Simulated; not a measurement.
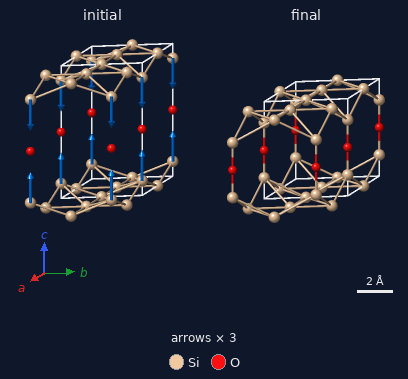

The structure of a crystal of Si$_{5}$O (a generated structure, set up in P6/mmm) (coarse preliminary run) before (left) and after (right) a relaxation, at one scale. The blue arrows give the displacements (the part carried along by the change of the cell is left out), 3 times their true length.

A ball-and-stick model of the cell of the calculation, repeated 2 × 1 × 1 with one cell outlined, seen slightly off an axis.

Method: DFT PBE, scalar-relativistic, plane waves, PAW. Settings: plane-wave cutoff 420 eV; k-point mesh 6 × 6 × 2; occupations gaussian; smearing width 0.1 eV; collinear spin; cell and atoms relaxed; force threshold 0.04 eV/Å; at most 70 steps.

> Describe what moved and what it gained.

After 10 accepted moves (11 points after the start) the energy has fallen by 11.149 eV per cell of the calculation. The largest force component goes from 19 to 0.00057 eV/Å. The pressure goes from 14.77 to −0.03 GPa. At 1 point the geometry stayed and the basis and grid were re-selected for the new cell (energy shift of 0.1 meV per cell of the calculation at most each time). The largest moves relative to the cell, 0.62 Å, are those of Si atoms. O stays in place. Cell: a = b 4.739 → 4.885 Å (+3.1 %), c 7.939 → 5.822 Å (−26.7 %). Volume −22.1 %. Among the contacts that change: O–Si 3.090 → 1.647 Å, Si–Si 1.760 → 2.529 Å, Si–Si 2.527 → 2.750 Å, Si–Si 2.369 → 2.442 Å. New near contacts form, among them: O–Si (3.09 → 1.65 Å). The space group stays P6/mmm (No. 191). The program noted that the starting moments weren't kept. Cost: 4 min on 1 thread of Intel(R) Xeon(R) Processor @ 2.50GHz (Skylake/Cascade Lake), on a shared host, peak memory 0.45 GiB.

Limits of the set-up: the k-point mesh may be coarse for a cell with partly filled bands; without a dispersion correction the spacing of layers or molecules that only dispersion holds together is unreliable.
